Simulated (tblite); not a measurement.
Frequency calculation of C5H11AlF3P

C5H11AlF3P, SMILES CC[C@@H]1C[P@@+]1([AlH3-])C(F)(F)F, computed with GFN2-xTB harmonic vibrations, gas phase (tblite 0.8.0).

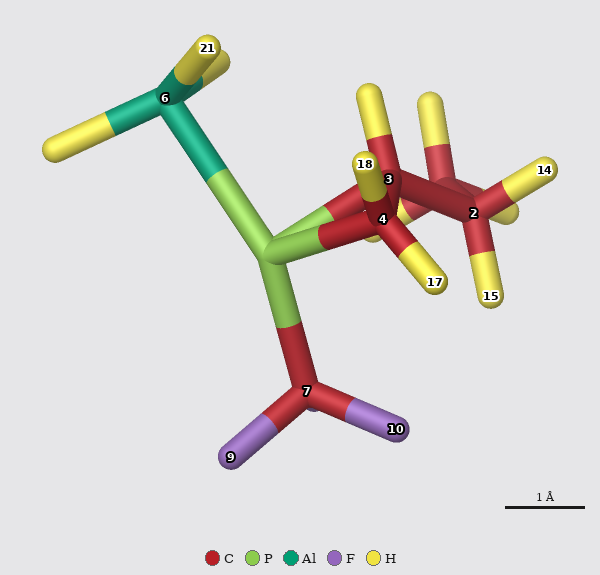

The input geometry (stick view, seen at a tilt; atoms are numbered from 1 in the order of the input). Sticks mark near contacts.

Summary

```csv
quantity,value
outcome,converged
total energy,−927.9137 eV
zero-point energy,89.4730 kcal/mol
hardware,"1 CPU thread, shared host"
peak memory,0.18 GiB
```

The input
```
{"job": {"kind": "ir", "xc": "GFN2-xTB", "basis": "xTB"}, "charge": 0, "multiplicity": 1}
C      2.075226     0.788581    -0.572495
C      1.573761    -0.285945     0.384972
C      0.173691     0.012748     0.862034
C     -0.706607    -1.029687     1.477789
P     -1.363062    -0.353324    -0.097969
Al    -1.955822     2.076262     0.083110
C     -0.766767    -1.658148    -1.348228
F      0.038206    -1.136754    -2.281631
F     -1.843885    -2.136053    -1.984142
F     -0.127632    -2.715419    -0.830806
H      1.437843     0.841357    -1.453306
H      2.068605     1.761751    -0.087691
H      3.089371     0.565781    -0.892826
H      2.222787    -0.318735     1.265821
H      1.627766    -1.265599    -0.092131
H      0.088800     1.002129     1.321321
H     -0.364013    -2.057569     1.470301
H     -1.280393    -0.757124     2.354465
H     -0.635402     2.828549    -0.286013
H     -3.159291     2.098910    -0.903852
H     -2.202100     1.755231     1.610804
```

The first line tells a small driver script what to run in tblite; the rest is the geometry in Å.

Launch command:
```bash
OMP_NUM_THREADS=1 python <driver script> task.json out
```

Log
```
mode    cm-1     km/mol
  1      43.7      0.70
  2      52.8      0.32
  3      73.5      0.72
  4     105.2      0.74
  5     119.5      1.23
  6     154.1      0.88
  7     162.6      0.51
  8     192.9      2.11
  9     213.0      6.80
 10     241.2      0.14
 11     252.6      2.18
 12     282.4      3.23
 13     354.4      3.65
 14     374.7      4.49
 15     416.7     10.58
 16     427.5     13.37
 17     443.2     12.69
 18     474.4      6.41
 19     485.8     26.85
 20     623.1     27.35
 21     665.5      6.76
 22     701.6      5.14
 23     730.2    691.80
 24     765.0    250.80
 25     775.2    305.69
 26     829.2     24.47
 27     834.6      1.70
 28     873.9     12.64
 29     950.0      4.46
 30     998.2      8.78
 31    1014.7     11.48
 32    1053.0    221.90
 33    1055.5    238.09
 34    1062.7     35.00
 35    1080.1    128.25
 36    1100.1      3.86
 37    1138.0      3.12
 38    1186.4      1.83
 39    1233.7      0.28
 40    1281.6      3.74
 41    1340.6      0.72
 42    1392.2      6.76
 43    1419.3      5.82
 44    1484.5      0.76
 45    1489.6      7.21
 46    1494.4      6.79
 47    1626.6    229.76
 48    1698.1    225.12
 49    1736.4    280.28
 50    2908.6     16.19
 51    2949.7     23.76
 52    3002.8     11.23
 53    3031.8     26.21
 54    3035.3      2.17
 55    3044.3     23.82
 56    3052.0     23.17
 57    3058.6      1.73
```

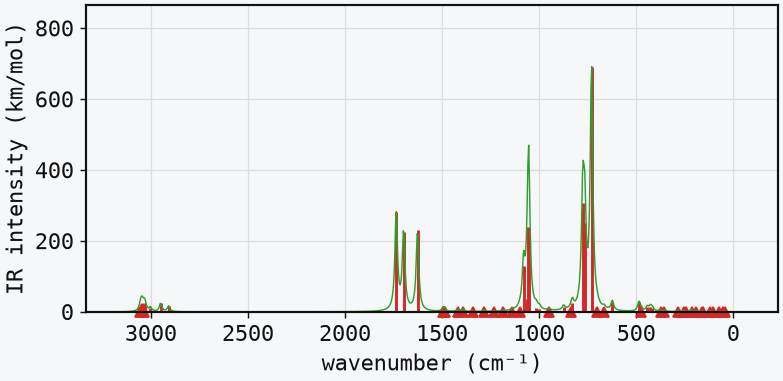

Harmonic infrared spectrum, unscaled: sticks (degenerate modes added up, dark ones marked on the axis) with a Lorentzian envelope of 16 cm⁻¹ full width, scaled to the tallest stick. 57 modes from 44 to 3059 cm⁻¹, none imaginary. The strongest line is at 730 cm⁻¹ (692 km/mol).
